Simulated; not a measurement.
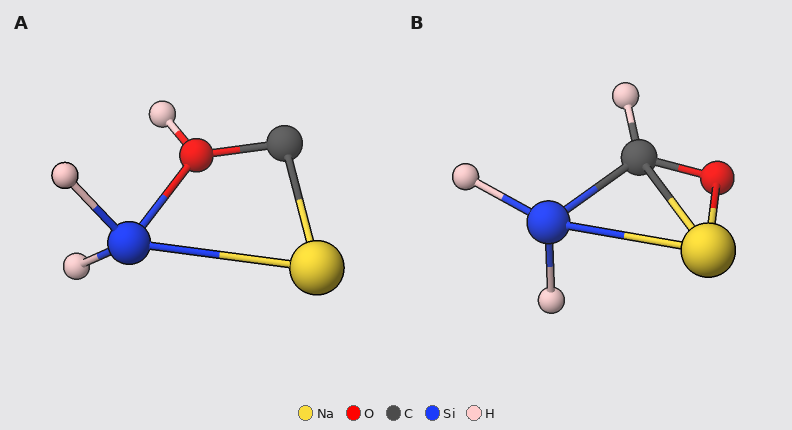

2 stationary structures of one formula. Geometries: PBE0-D4/def2-TZVP. Electronic energies: PBE0-D4/def2-TZVPP, without zero-point energy. No frequency run is at hand to confirm each as a minimum. Each is one conformer, not always the lowest.

> Which structure is the most stable?

B is lowest (C1); A lies 469.9 kJ/mol above it (Cs).

Give E(B) − E(A) in kJ/mol at these levels too: B3LYP-D4/def2-TZVPP; PBE0-D4/def2-TZVP; ωB97M-V/def2-TZVPP; r2SCAN-D4/def2-TZVPP; PBE-D4/def2-TZVPP; RHF-CCSD(T) (frozen core)/def2-TZVPP; PBE0-D4/def2-TZVPP.

| level | E(B) − E(A) (kJ/mol) |
| --- | --- |
| B3LYP-D4/def2-TZVPP | −451.6 |
| PBE0-D4/def2-TZVP | −472.4 |
| ωB97M-V/def2-TZVPP | −441.2 |
| r2SCAN-D4/def2-TZVPP | −484.9 |
| PBE-D4/def2-TZVPP | −467.1 |
| RHF-CCSD(T) (frozen core)/def2-TZVPP | −452.7 |
| PBE0-D4/def2-TZVPP | −469.9 |

Time and hardware: 14 timed runs behind this (inputs of 7 atoms) took 2.6 to 73 s of wall time each (median 5.8 s), on 2 threads of Arm Neoverse V1. The hosts were shared, so the times are rough. The program was a development build.
